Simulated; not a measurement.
**FePbO3: from a guess to a relaxed structure**

The task: take a trial cell of FePbO3 to zero force and stress.

Program: an electronic-structure code. Level of theory: DFT PBE, scalar-relativistic, plane waves, PAW. These are calculated values, not measurements.

1 further run of the same task is left out (it didn't finish).

### Step 1. Starting point

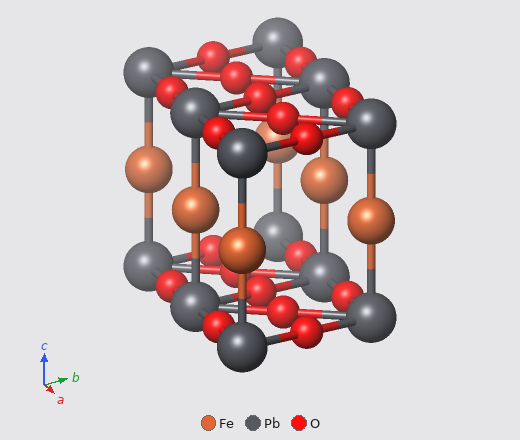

The starting structure, seen slightly off an axis (iron orange, lead dark grey, oxygen red). 2×1×1 cells are drawn. Atoms on the faces are drawn again on the opposite ones.

Coordinates:

```
Fe Pb O
1.0
     4.29729    0.00000    0.00000
    -2.14865    3.72156    0.00000
     0.00000    0.00000    4.70271
Fe Pb O
1 1 3
Direct
  0.00000 0.00000 0.50000
  0.00000 0.00000 0.00000
  0.50000 0.00000 0.00000
  0.00000 0.50000 0.00000
  0.50000 0.50000 0.00000
```

A structure generator made this guess: random cell by space group and Wyckoff sites (P6/mmm, No. 191). Its size is a rough estimate.

### Step 2. A first look at the guess

input.yaml reads:

```yaml
crystal:
  lattice:
    - [4.29729286, 0.0, 0.0]
    - [-2.14864643, 3.72156478, 0.0]
    - [0.0, 0.0, 4.70270825]
  atoms:
    - { symbol: Fe, position: [0.0, 0.0, 0.5], spin: 4.0 }
    - { symbol: Pb, position: [0.0, 0.0, 0.0] }
    - { symbol: O, position: [0.5, 0.0, 0.0] }
    - { symbol: O, position: [0.0, 0.5, 0.0] }
    - { symbol: O, position: [0.5, 0.5, 0.0] }
basis:
  ecutwfc: 420
kpoints:
  mp_grid: { grid: [6, 6, 4] }
hamiltonian:
  xc: pbe
scf:
  occupations: { method: gaussian, width: 0.1 }
  lower_state_search: "off"
output:
  forces: true
  stress: true
  eigenvalues: true
  populations: true
magnetization:
  spin_polarized: true
```

Started as:

```console
dft run input.yaml --threads 1 --pin off --max-ram 2560MiB --backend cpu --events-out ev --progress --plain --runs-dir out
```

Standard output, cut to the lines that bear on the results:

```text
Warning: RAYON_NUM_THREADS=1 ignored (pool sized by the plan → 1); use --threads N
[...]
Pseudopotentials: kind: paw
Pseudopotential: Fe, paw, valence charge 16, recommended cutoff 420 eV (normal), Fe.paw
Pseudopotential: Pb, paw, valence charge 14, recommended cutoff 420 eV (normal), Pb.paw
Pseudopotential: O, paw, valence charge 6, recommended cutoff 420 eV (normal), O.paw
Functional definition: PBE
[...]
Crystal: 5 atoms, lattice volume = 75.209 Å³
Basis set: ecut = 420 eV, 1485 PW (Γ), exchange–correlation on 60×60×64 points (8 copies of the dense FFT grid, shifted against one another)
Bands: 32, of which v1, the nominal top of the filled ones, is band 24 counted from 1 (23 counted from 0)
Symmetry: 24 space group operations
Space group: P6/mmm (ITA 191), of the structure as read, at distance tolerance 4.2e-5 Å
Magnetic group: BNS 191.233 (UNI 1463), of the structure as read, at distance tolerance 4.2e-5 Å
k-points: 21 of 144
[...]
Starting moments: Σ|m| = 4 μB on 1 of 5 sites
[...]
SCF iter   1: F=—  HF=-18100.798911 eV  |F-HF|=—  |Δ(HF+E_count)|=         —  Δρ=3.93e-1 (↑1.11e-1 ↓3.93e-1)  dr2=2.25e2  dr2_m=1.84e1  M=0.259 μB ∫|m|=0.295 μB  β_m=0.30  ethr=3.10e-3  ⟨swp⟩=6.4  Hψ=5872  notcnv=0
[...]
spin=Collinear: Kerker preconditioning applied to the charge; magnetization (m = ρ↑ − ρ↓) channel mixes plain (no charge-response kernel on spin).
[...]
SCF converged after 17 iterations
Magnetization: 3.5735 μB (25.7867 up, 22.2133 down)
Absolute magnetization: 3.6795 μB (∫|ρ↑−ρ↓|, with the PAW one-centre terms)
Spin contamination: 0.0701 ħ² per cell (⟨S²⟩ above its minimum at these occupations)
Per-site moments (μB) at R_I (Å): [(2.946779124170066, 0.9699335765625), (-0.011521947878741277, 0.8863166518675488), (0.05768539824802581, 0.8863166518675488), (0.05768539824802634, 0.8863166518675488), (0.057685398248026425, 0.8863166518675488)]
Free energy (F): -18073.916329 eV
[...]
E sigma→0 (E₀):  -18073.900077 eV
Entropy (-TS):   -0.032504 eV (-6.501 meV/atom)
Fermi energy:    8.267586 eV
[...]
--- Forces (eV/Å), atoms counted from 1 ---
  atom   1  Fe     0.00000000     0.00000000     0.00000000
  atom   2  Pb     0.00000000     0.00000000     0.00000000
  atom   3  O     -0.00000000     0.00000000     0.00000000
  atom   4  O      0.00000000     0.00000000     0.00000000
  atom   5  O      0.00000000    -0.00000000     0.00000000
[...]
--- Stress (GPa, compression-positive) ---
       32.249186       0.000000       0.000000
        0.000000      32.249186       0.000000
        0.000000       0.000000      28.281038
  P = ⅓ Tr σ = 30.9265 GPa (309.265 kbar)
--- Band table (eV; the first three rows and the last of 42) ---
[...]
--- Löwdin populations: 5 sites ---
  site symbol       q [e]    m [muB]
     0     Fe     15.3658     3.4037
     1     Pb     12.9047     0.0065
     2      O      6.4806     0.0574
     3      O      6.4806     0.0574
     4      O      6.4806     0.0574
  spilling = 0.005995 (of n_electrons = 48.000000)
```

Wall time 11 s (1 thread of Intel Xeon Platinum 8259CL at 2.50GHz (Skylake/Cascade Lake), shared host); peak memory 0.46 GiB.

Per atom:

```tsv
atom	moment in the atom's sphere (μB)	Löwdin electrons
Fe1	2.95	15.37
Pb2	-0.01	12.90
O3	0.06	6.48
O4	0.06	6.48
O5	0.06	6.48
```

The Löwdin counts miss 0.29 of the 48 electrons, which the atomic orbitals do not span, so they are no charges.

Read-out: pressure 30.9 GPa, largest force 0.00 eV/Å, gap on this mesh none (metal). A guess like this is first relaxed loosely on the coarse mesh.

### Step 3. A loose first relaxation

input.yaml: that of step 2 with these lines changed.

```diff
@@ -27 +27,6 @@
   spin_polarized: true
+relax:
+  adjacent_minimum: "off"
+  f_tol: 0.04
+  max_steps: 70
+  cell: { stress_tol: 0.4 }
```

Started as:

```console
dft run input.yaml --threads 1 --pin off --max-ram 2560MiB --backend cpu --events-out ev --progress --plain --runs-dir out
```

Standard output:

```text
Warning: RAYON_NUM_THREADS=1 ignored (pool sized by the plan → 1); use --threads N
Engine: dft, x86_64-unknown-linux-gnu
[... 5 set-up lines as earlier in the session ...]
  parameter kappa = 0.804
  parameter beta = 0.06672455060314922
  exchange = pbe_x(kappa = kappa, mu = beta*pi^2/3)
  correlation = pbe_c(beta = beta)
Crystal: 5 atoms, lattice volume = 75.209 Å³
Basis set: ecut = 420 eV, 1485 PW (Γ), exchange–correlation on 60×60×64 points (8 copies of the dense FFT grid, shifted against one another)
Bands: 32, of which v1, the nominal top of the filled ones, is band 24 counted from 1 (23 counted from 0)
[... 2 set-up lines as earlier in the session ...]
Magnetic group: BNS 191.233 (UNI 1463), of the structure as read, at distance tolerance 4.2e-5 Å
k-points: 21 of 144
Non-local potential: Fe, projectors of the file, l = 0: 3, l = 1: 2, l = 2: 3, l = 3: 1
Non-local potential: Pb, projectors of the file, l = 0: 2, l = 1: 2, l = 2: 2, l = 3: 2
Non-local potential: O, projectors of the file, l = 0: 2, l = 1: 2, l = 2: 1
PAW form: soft (Blöchl's): semilocal exchange-correlation on the pseudo side does not see the compensation charge
PAW one-centre angular grid: Fe, 590 points (default); XC on 64 Gauss nodes
PAW one-centre angular grid: Pb, 590 points (default); XC on 64 Gauss nodes
PAW one-centre angular grid: O, 110 points (default); XC on 64 Gauss nodes
Initial density: superposition of atomic densities (chi_scale 0.1, normalization cell, long waves kept (reshape's long-wave potential 0.16 eV rms))
Starting moments: Σ|m| = 4 μB on 1 of 5 sites
Initial wavefunctions: pseudopotential atomic-orbital guess
Functional: x = pbe(κ = 0.804, μ = 0.2195149727645171), c = pbe(β = 0.06672455060314922)
SCF iter   1: F=—  HF=-18100.798917 eV  |F-HF|=—  |Δ(HF+E_count)|=         —  Δρ=3.93e-1 (↑1.11e-1 ↓3.93e-1)  dr2=2.25e2  dr2_m=1.84e1  M=0.259 μB ∫|m|=0.295 μB  β_m=0.30  ethr=3.10e-3  ⟨swp⟩=6.5  Hψ=5874  notcnv=0
preconditioner: auto → Kerker (q_TF=auto, 2.532 Å⁻¹)  [metal: Δε(μ)=0.020 eV  Ē_g=13.356 eV  σ=0.100 eV  W_gap=0.11  n_scr=20 (ndim 8)  ℏωp=27.1 eV  f_vac=0.081  D(μ)=6.03/eV (n_scr^D=70)]
spin=Collinear: Kerker preconditioning applied to the charge; magnetization (m = ρ↑ − ρ↓) channel mixes plain (no charge-response kernel on spin).
SCF iter   2: F=—  HF=-18079.165787 eV  |F-HF|=—  |Δ(HF+E_count)|=    2.16e1  Δρ=1.44e-1 (↑1.22e-1 ↓1.44e-1)  dr2=4.26e1  dr2_m=3.81e-1  M=5.006 μB ∫|m|=5.053 μB  β_m=0.30  ethr=3.10e-3  ⟨swp⟩=5.0  Hψ=4190  notcnv=0  defer=71
SCF iter   3: F=—  HF=-18074.636674 eV  |F-HF|=—  |Δ(HF+E_count)|=    4.53e0  Δρ=9.19e-2 (↑4.70e-2 ↓9.19e-2)  dr2=6.17e0  dr2_m=2.41e0  M=2.850 μB ∫|m|=3.004 μB  β_m=0.30  ethr=3.10e-3  ⟨swp⟩=4.1  Hψ=3419  notcnv=0  defer=70
Mixer restart at iter 3: flushing history
spin-set hold released at iteration 3 (the charge has settled, or the pull on large starting moments outlasts its swing): the magnetisation degrees of freedom join the quasi-Newton model from the next iteration; the mixer history was flushed
SCF iter   4: F=—  HF=-18074.214242 eV  |F-HF|=—  |Δ(HF+E_count)|=   4.22e-1  Δρ=4.15e-2 (↑4.15e-2 ↓3.40e-2)  dr2=1.53e0  dr2_m=1.99e-1  M=3.782 μB ∫|m|=3.836 μB  β_m=0.35  ethr=3.10e-3  ⟨swp⟩=2.7  Hψ=1999  notcnv=0  defer=68
SCF iter   5: F=—  HF=-18074.133514 eV  |F-HF|=—  |Δ(HF+E_count)|=   8.07e-2  Δρ=6.38e-2 (↑2.00e-2 ↓6.38e-2)  dr2=3.79e0  dr2_m=9.45e-1  M=2.790 μB ∫|m|=2.981 μB  β_m=0.33  ethr=3.10e-3  ⟨swp⟩=2.6  Hψ=2386  notcnv=0  defer=75
SCF iter   6: F=—  HF=-18073.928633 eV  |F-HF|=—  |Δ(HF+E_count)|=   2.05e-1  Δρ=3.18e-2 (↑1.39e-2 ↓3.18e-2)  dr2=1.12e0  dr2_m=9.91e-2  M=3.825 μB ∫|m|=3.911 μB  β_m=0.70  ethr=3.10e-3  ⟨swp⟩=2.6  Hψ=1864  notcnv=0  defer=80
SCF iter   7: F=—  HF=-18073.937994 eV  |F-HF|=—  |Δ(HF+E_count)|=   9.36e-3  Δρ=1.95e-2 (↑5.90e-3 ↓1.95e-2)  dr2=5.11e-1  dr2_m=6.11e-2  M=3.233 μB ∫|m|=3.381 μB  β_m=0.66  ethr=2.34e-3  ⟨swp⟩=2.5  Hψ=2006  notcnv=0  defer=71
SCF iter   8: F=—  HF=-18073.937055 eV  |F-HF|=—  |Δ(HF+E_count)|=   9.39e-4  Δρ=1.95e-2 (↑4.39e-3 ↓1.95e-2)  dr2=4.54e-1  dr2_m=5.39e-2  M=3.250 μB ∫|m|=3.397 μB  β_m=0.56  ethr=1.07e-3  ⟨swp⟩=2.0  Hψ=1566  notcnv=0  defer=70
SCF iter   9: F=—  HF=-18073.923928 eV  |F-HF|=—  |Δ(HF+E_count)|=   1.31e-2  Δρ=1.34e-2 (↑3.30e-3 ↓1.34e-2)  dr2=2.19e-1  dr2_m=2.52e-2  M=3.353 μB ∫|m|=3.486 μB  β_m=0.78  ethr=9.46e-4  ⟨swp⟩=1.7  Hψ=1401  notcnv=0  defer=70
SCF iter  10: F=—  HF=-18073.915953 eV  |F-HF|=—  |Δ(HF+E_count)|=   7.98e-3  Δρ=1.06e-3 (↑1.06e-3 ↓7.43e-4)  dr2=2.68e-3  dr2_m=1.68e-4  M=3.559 μB ∫|m|=3.668 μB  β_m=0.89  ethr=4.57e-4  ⟨swp⟩=1.8  Hψ=1501  notcnv=0  defer=70
SCF iter  11: F=—  HF=-18073.916132 eV  |F-HF|=—  |Δ(HF+E_count)|=   1.79e-4  Δρ=1.49e-3 (↑2.63e-4 ↓1.49e-3)  dr2=1.93e-3  dr2_m=3.97e-4  M=3.542 μB ∫|m|=3.650 μB  β_m=0.95  ethr=5.59e-6  ⟨swp⟩=2.2  Hψ=2022  notcnv=0  defer=64
SCF iter  12: F=—  HF=-18073.916291 eV  |F-HF|=—  |Δ(HF+E_count)|=   1.59e-4  Δρ=3.85e-4 (↑1.42e-4 ↓3.85e-4)  dr2=1.43e-4  dr2_m=3.42e-5  M=3.561 μB ∫|m|=3.667 μB  β_m=0.97  ethr=4.02e-6  ⟨swp⟩=1.4  Hψ=1334  notcnv=0  defer=64
SCF iter  13: F=—  HF=-18073.916388 eV  |F-HF|=—  |Δ(HF+E_count)|=   9.63e-5  Δρ=5.78e-4 (↑1.17e-4 ↓5.78e-4)  dr2=3.57e-4  dr2_m=4.50e-5  M=3.562 μB ∫|m|=3.668 μB  β_m=0.97  ethr=2.98e-7  ⟨swp⟩=2.2  Hψ=1916  notcnv=0  defer=64
SCF iter  14: F=—  HF=-18073.916383 eV  |F-HF|=—  |Δ(HF+E_count)|=   4.39e-6  Δρ=6.01e-5 (↑6.01e-5 ↓5.90e-5)  dr2=6.66e-6  dr2_m=1.64e-6  M=3.572 μB ∫|m|=3.678 μB  β_m=0.98  ethr=2.98e-7  ⟨swp⟩=2.0  Hψ=1521  notcnv=0  defer=64
SCF iter  15: F=—  HF=-18073.916329 eV  |F-HF|=—  |Δ(HF+E_count)|=   5.41e-5  Δρ=1.17e-4 (↑5.89e-5 ↓1.17e-4)  dr2=1.94e-5  dr2_m=2.46e-6  M=3.574 μB ∫|m|=3.680 μB  β_m=0.98  ethr=1.39e-8  ⟨swp⟩=2.4  Hψ=1973  notcnv=0  defer=64
SCF iter  16: F=—  HF=-18073.916329 eV  |F-HF|=—  |Δ(HF+E_count)|=   3.09e-7  Δρ=3.26e-5 (↑1.57e-5 ↓3.26e-5)  dr2=1.23e-6  dr2_m=2.38e-7  M=3.573 μB ∫|m|=3.680 μB  β_m=0.99  ethr=1.39e-8  ⟨swp⟩=1.3  Hψ=1310  notcnv=0  defer=64
iter 17 did not close the SCF: its close was put off until two iterations running show no level that it waits for move by more than its bar (scf_convergence_deferred on its scf_iter line)
SCF iter  17: F=-18073.916329 eV  HF=-18073.916329 eV  |F-HF|=4.51e-10  |Δ(HF+E_count)|=  6.11e-10  Δρ=3.97e-6 (↑2.40e-6 ↓3.97e-6)  dr2=2.88e-9  dr2_m=6.26e-9  M=3.573 μB ∫|m|=3.680 μB  β_m=1.00  ethr=2.08e-10  ⟨swp⟩=12.3  Hψ=7543  notcnv=0
iter 18 did not close the SCF: its close was put off until two iterations running show no level that it waits for move by more than its bar (scf_convergence_deferred on its scf_iter line)
SCF iter  18: F=-18073.916329 eV  HF=-18073.916329 eV  |F-HF|=3.27e-10  |Δ(HF+E_count)|=   4.56e-9  Δρ=9.23e-7 (↑9.23e-7 ↓8.70e-7)  dr2=3.63e-10  dr2_m=4.20e-10  M=3.574 μB ∫|m|=3.680 μB  β_m=1.00  ethr=6.01e-12  ⟨swp⟩=2.1  Hψ=4088  notcnv=0
SCF iter  19: F=-18073.916329 eV  HF=-18073.916329 eV  |F-HF|=9.68e-10  |Δ(HF+E_count)|=  6.88e-10  Δρ=7.97e-7 (↑3.09e-7 ↓7.97e-7)  dr2=1.21e-9  dr2_m=8.77e-11  M=3.574 μB ∫|m|=3.680 μB  ethr=1.00e-12  ⟨swp⟩=1.6  Hψ=3846  notcnv=0
SCF 1 converged in 19 iterations: F = -18073.916329 eV  dr2 = 1.21e-9
relax step   1: F+E_penalty+E_count = -18073.91632882 eV  Δ(F+E_penalty+E_count) = +0.000e0 eV  max|allowed force component| = 6.732e-30 eV/Å  Δτ_max = 0.0000 Å  P = +30.927 GPa  Ω = 75.209 Å³  (19 SCF iters, dr2 threshold 1.00e-7 eV, accepted)
[... from here on, the SCF cycles and remarks between the steps are left out ...]
relax step   2: F+E_penalty+E_count = -18075.21336400 eV  Δ(F+E_penalty+E_count) = -1.297e0 eV  max|allowed force component| = 3.576e-30 eV/Å  Δτ_max = 0.0000 Å  P = +11.618 GPa  Ω = 85.616 Å³  energy of the carried Pulay correction = -3.037e-2 eV  (15 SCF iters, dr2 threshold 5.00e-7 eV, accepted)
relax step   3: F+E_penalty+E_count = -18075.51689514 eV  Δ(F+E_penalty+E_count) = -3.035e-1 eV  max|allowed force component| = 9.572e-30 eV/Å  Δτ_max = 0.0000 Å  P = +1.853 GPa  Ω = 93.591 Å³  energy of the carried Pulay correction = -5.166e-2 eV  (15 SCF iters, dr2 threshold 5.00e-7 eV, accepted)
relax step   4: F+E_penalty+E_count = -18075.52307156 eV  Δ(F+E_penalty+E_count) = -6.176e-3 eV  max|allowed force component| = 3.392e-30 eV/Å  Δτ_max = 0.0000 Å  P = +0.136 GPa  Ω = 95.273 Å³  energy of the carried Pulay correction = -5.591e-2 eV  (11 SCF iters, dr2 threshold 5.00e-7 eV, accepted)
relax step   5: F+E_penalty+E_count = -18075.73447986 eV  Δ(F+E_penalty+E_count) = -2.114e-1 eV  max|allowed force component| = 7.152e-30 eV/Å  Δτ_max = 0.0000 Å  P = +3.136 GPa  Ω = 95.273 Å³  stress off target by 3.98e0 GPa  SCF on the basis re-selected at this cell (its energy is not comparable with the rows above)  (13 SCF iters)
relax step   6: F+E_penalty+E_count = -18075.76933729 eV  Δ(F+E_penalty+E_count) = -3.486e-2 eV  max|allowed force component| = 2.145e-30 eV/Å  Δτ_max = 0.0000 Å  P = +0.958 GPa  Ω = 98.527 Å³  energy of the carried Pulay correction = -9.868e-3 eV  (12 SCF iters, dr2 threshold 5.00e-7 eV, accepted)
relax step   7: F+E_penalty+E_count = -18075.76920573 eV  Δ(F+E_penalty+E_count) = +1.316e-4 eV  max|allowed force component| = 1.783e-30 eV/Å  Δτ_max = 0.0000 Å  P = -0.037 GPa  Ω = 100.505 Å³  energy of the carried Pulay correction = -1.751e-2 eV  (13 SCF iters, dr2 threshold 5.00e-7 eV, accepted)
relax step   8: F+E_penalty+E_count = -18075.78879785 eV  Δ(F+E_penalty+E_count) = -1.959e-2 eV  max|allowed force component| = 5.056e-30 eV/Å  Δτ_max = 0.0000 Å  P = +0.040 GPa  Ω = 100.505 Å³  stress off target by 1.02e-1 GPa  SCF on the basis re-selected at this cell (its energy is not comparable with the rows above)  (11 SCF iters)
basis re-selected at this cell: Δ(F+E_penalty+E_count) = -1.959e-2 eV, ΔP = +0.077 GPa vs the last step (what re-selecting the basis moved, of the pressure what is left beyond the Pulay correction that the steps carried, after the strain that the cell walked since its last selection, with what the two solves' SCF thresholds leave and, on support functions, any second-order correction that the steps lacked; it is no measure of the basis error at this ecutwfc). This SCF's stress stands 1.02e-1 GPa from its target on what of the cell is left free (relax.cell.stress_tol is 4.00e-1 GPa) and its largest allowed force component is 5.06e-30 eV/Å (relax.f_tol is 4.00e-2 eV/Å): within both
SCF converged after 11 iterations
Magnetization: 3.8587 μB (25.9293 up, 22.0707 down)
Absolute magnetization: 3.9785 μB (∫|ρ↑−ρ↓|, with the PAW one-centre terms)
Spin contamination: 0.0587 ħ² per cell (⟨S²⟩ above its minimum at these occupations)
Per-site moments (μB) at R_I (Å): [(3.3761250166691865, 1.1008633441706022), (-0.015855180469838973, 0.9617295742674459), (0.04335334788318976, 0.9617295742674459), (0.04335334788318962, 0.9617295742674459), (0.04335334788318979, 0.9617295742674459)]
Free energy (F): -18075.788798 eV
Harris-Foulkes:  -18075.788798 eV  (|F-HF|=7.93e-10)
Internal energy: -18075.741354 eV  (E = F + TS)
E sigma→0 (E₀):  -18075.765076 eV
Entropy (-TS):   -0.047443 eV (-9.489 meV/atom)
Fermi energy:    4.710685 eV
--- Per-component energies (eV) ---
  E_band       = -594.703388
  E_kinetic    = 1142.433868
  E_local      = -6166.610524  (includes V_loc(G=0)·N_el)
  E_nonlocal   = 730.955588
  E_hartree    = 2504.359681
  E_xc         = -547.210061
  E_vxc        = -549.831136  (∫ρ·V_xc dr)
  E_paw        = -12256.989056  (= ΣΔE_a)
  E_vpaw       = -760.374143  (= ΣTr[D̂ρ^β])
  E_aug_tail   = 0.007490  (compensation charges beyond the density's cutoff)
  E_ewald      = -3482.688340
  E_smearing   = -0.047443  (= −TS)
  E_closure    = 0.000000  (closes the sum)
  Σ components = -18075.788798   (vs F -18075.788798, Δ=0.00e0)
--- Forces (eV/Å), atoms counted from 1 ---
  atom   1  Fe     0.00000000    -0.00000000     0.00000000
  atom   2  Pb     0.00000000     0.00000000     0.00000000
  atom   3  O      0.00000000    -0.00000000     0.00000000
  atom   4  O      0.00000000     0.00000000     0.00000000
  atom   5  O      0.00000000    -0.00000000     0.00000000
  max |Σ_I F_I| component: 6.27e-30 eV/Å
--- Stress (GPa, compression-positive) ---
        0.008785       0.000000       0.000000
        0.000000       0.008785       0.000000
        0.000000       0.000000       0.102272
  P = ⅓ Tr σ = 0.0399 GPa (0.399 kbar)
--- Band table (eV; the first three rows and the last of 42) ---
  k-point 0 ↑: bands = ["-84.5607", "-51.0762", "-51.0762", "-49.7528", "-13.9980", "-12.4122", "-12.4122", "-11.1532", "-11.1532", "-11.0697", "-9.7000", "-9.7000", "-1.1808", "-0.4185", "-0.4185", "-0.0929", "1.0751", "1.0768", "1.0768", "2.0789", "2.0796", "2.0796", "3.6914", "3.6914", "4.1088", "5.3448", "5.5473", "5.5473", "6.6519", "10.1827", "10.1827", "14.3084"]
[... 3 lines left out ...]
--- Relaxed structure (6 steps of the walk, 6 accepted, 2 SCFs on fresh bases) ---
  F+E_penalty+E_count = -18075.78879785 eV   max|allowed force component| = 5.056e-30 eV/Å   (the final SCF, on the basis selected at the relaxed cell)
  cell:  # Å, volume = 100.5051 Å³
    - [4.662931269175496, 0.0, 0.0]
    - [-2.331465634587748, 4.038216935206793, 0.0]
    - [0.0, 0.0, 5.337519244463525]
  atoms:
    - { symbol: Fe, position: [-2.268815584050494e-34, -1.3864158866677577e-34, 0.5] }
    - { symbol: Pb, position: [4.779332137448349e-34, 1.395849579213735e-34, 0.0] }
    - { symbol: O, position: [0.5, 1.3301506489828207e-34, 0.0] }
    - { symbol: O, position: [0.0, 0.5, 0.0] }
    - { symbol: O, position: [0.5, 0.5, 0.0] }
--- Löwdin populations: 5 sites ---
  site symbol       q [e]    m [muB]
     0     Fe     15.2845     3.7504
     1     Pb     13.1044    -0.0160
     2      O      6.4633     0.0440
     3      O      6.4633     0.0440
     4      O      6.4633     0.0440
  spilling = 0.004606 (of n_electrons = 48.000000)
```

It took 83 s on 1 thread of Intel Xeon Platinum 8259CL at 2.50GHz (Skylake/Cascade Lake), shared host; peak memory 0.51 GiB.

The steps of the relaxation:

| step | energy from step 1 (eV/cell) | largest force component (eV/Å) | pressure (GPa) | volume (Å³) |
| --- | --- | --- | --- | --- |
| 1 | 0.0000 | 0.0000 | 30.93 | 75.21 |
| 2 | -1.2970 | 0.0000 | 11.62 | 85.62 |
| 3 | -1.6006 | 0.0000 | 1.85 | 93.59 |
| 4 | -1.6067 | 0.0000 | 0.14 | 95.27 |
| 5 | -1.8182 | 0.0000 | 3.14 | 95.27 |
| 6 | -1.8530 | 0.0000 | 0.96 | 98.53 |
| 7 | -1.8529 | 0.0000 | -0.04 | 100.51 |
| 8 | -1.8725 | 0.0000 | 0.04 | 100.51 |

Step 1 is the start. Steps 5, 8 each repeat the geometry before them on a plane-wave basis chosen anew, so the energy can jump there without any move.

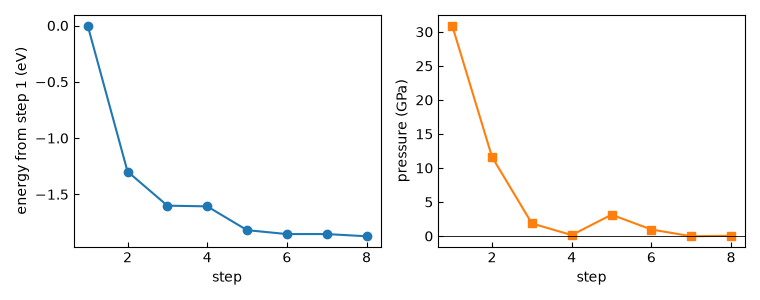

Energy and pressure along the relaxation.

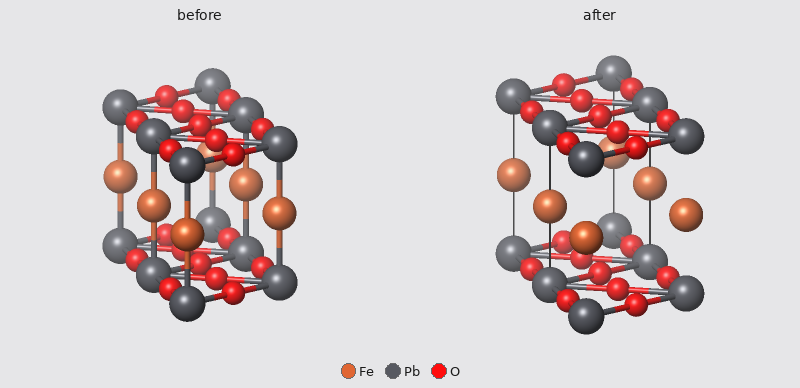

Before and after, at one scale.

|  | before | after | change |
| --- | --- | --- | --- |
| a (Å) | 4.297 | 4.663 | +8.5 % |
| b (Å) | 4.297 | 4.663 | +8.5 % |
| c (Å) | 4.703 | 5.338 | +13.5 % |
| volume (Å³/atom) | 15.04 | 20.10 | +33.6 % |
| shortest distance (Å) | 2.149 | 2.331 | +8.5 % |
| space group (0.01 Å) | P6/mmm | P6/mmm | same |

Forces and stress were held to the start's 24 operations: a distortion of lower symmetry was not tested.

By site:

```tsv
atom	moment in the atom's sphere (μB)	Löwdin electrons
Fe1	3.38	15.28
Pb2	-0.02	13.10
O3	0.04	6.46
O4	0.04	6.46
O5	0.04	6.46
```

The Löwdin counts miss 0.22 of the 48 electrons, which the atomic orbitals do not span, so they are no charges.

(Continued in part 2 of 2.)
